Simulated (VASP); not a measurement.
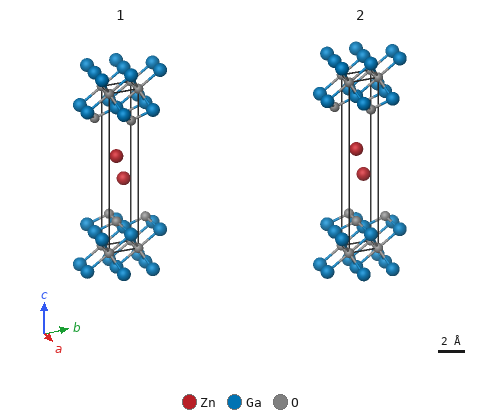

Two geometries of solid Zn$_{2}$Ga$_{2}$O$_{3}$ (a generated structure, set up in P-3m1), drawn at one scale. One is the start of a relaxation, the other its converged end. A ball-and-stick model of the cell of the calculation, seen slightly off an axis.

Computed with Kohn-Sham DFT of a periodic cell, PBE, VASP PAW PBE potentials, recommended (VASP 6.6.1). Set-up: plane-wave cutoff 520 eV; k-point mesh 12 × 12 × 4; occupations gaussian; smearing width 0.1 eV; no spin polarisation.

Q: Which of the two is the end point?

A: Structure 2 is the relaxed one. The run lets cell and atoms move. The largest moves relative to the cell, 0.13 Å, are those of O atoms. Largest moves by element: O 0.13 Å, Ga 0.09 Å, Zn 0.03 Å. The drawn cell changes as follows: a = b 2.996 → 2.980 Å (−0.5 %), c 12.620 → 13.521 Å (+7.1 %); the volume changes by +6.0 %. The space group stays P-3m1 (No. 164). The energy falls by 44.6 meV per cell of the calculation in 41 geometry steps. Largest force component: 0.12 eV/Å at the start, 0.0078 eV/Å at the end. The pressure goes from 1.35 to 0.04 GPa.

Limits of the set-up: without a dispersion correction the spacing of layers or molecules that only dispersion holds together is unreliable.

Timing: the PBE cell relaxation behind this (7 atoms in its input) needed 27 min (wall time) on 4 MPI ranks of Intel Xeon Platinum 8559C (Emerald Rapids). Launch command: `mpirun -np 4 vasp_std > vasp.out`. The host was shared with other jobs.
